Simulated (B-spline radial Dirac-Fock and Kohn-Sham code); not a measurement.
Atomic Ds, O2 (5p1/2) edge at 611.3 eV (a computed orbital energy). Computed with a B-spline radial atomic code: the first Born approximation on oscillator strengths in a Dirac–Hartree–Slater potential with a Latter tail, continuum alone (no white lines or fine structure).

A figure with this caption is to be made: «Energy-differential cross section of an inner-shell edge in electron energy loss, for the beam voltage and collection angle in the key.» What will it show?

The spectrum shows a delayed maximum about 100 eV above the edge: 9.4 b/eV just above threshold, 14 b/eV at most and 4.0 b/eV 300 eV higher, for 60 kV, 100 mrad. Integrated over the first 100 eV that is 1250 b. For 200 kV, 100 mrad the peak is 7.0 b/eV.

The computed plot:

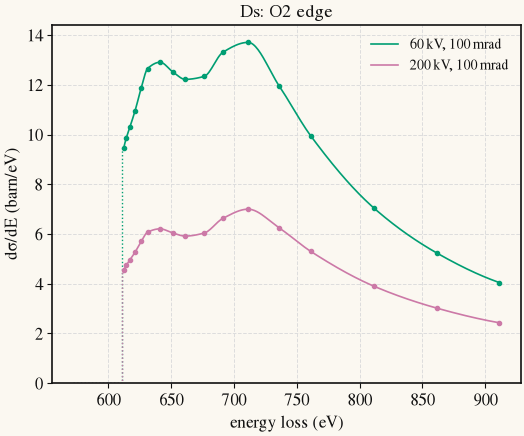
